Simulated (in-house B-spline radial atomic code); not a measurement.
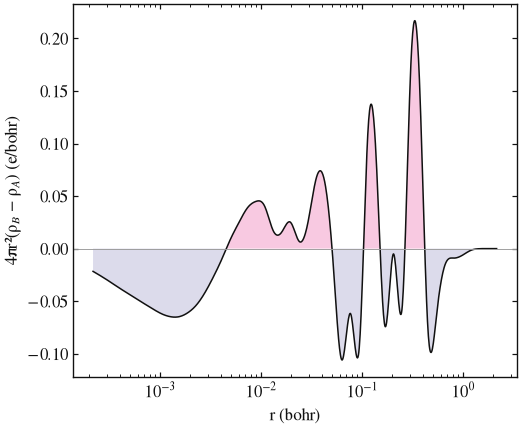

The uranium ion U³⁰⁺ in [Kr] 4d10 4f14 5s2 was computed by two methods: LC-wPBE; SCAN. Both runs are scalar-relativistic, spin-polarised and spherical. Computed with an in-house B-spline radial code.

The plot shows the radial density of run B less that of run A; on the logarithmic r axis, areas aren't charges.

A is LC-wPBE and B is SCAN.

How do the two densities differ?

B holds 0.026 electrons more than A where the difference is positive (most at r = 0.33 bohr) and as many fewer where it is negative (most at r = 0.064 bohr), out of 62 electrons.

Time and hardware: of two timed runs behind this, the shorter took 0.53 s of wall time and the longer 1.1 s, on one thread (processor not recorded).
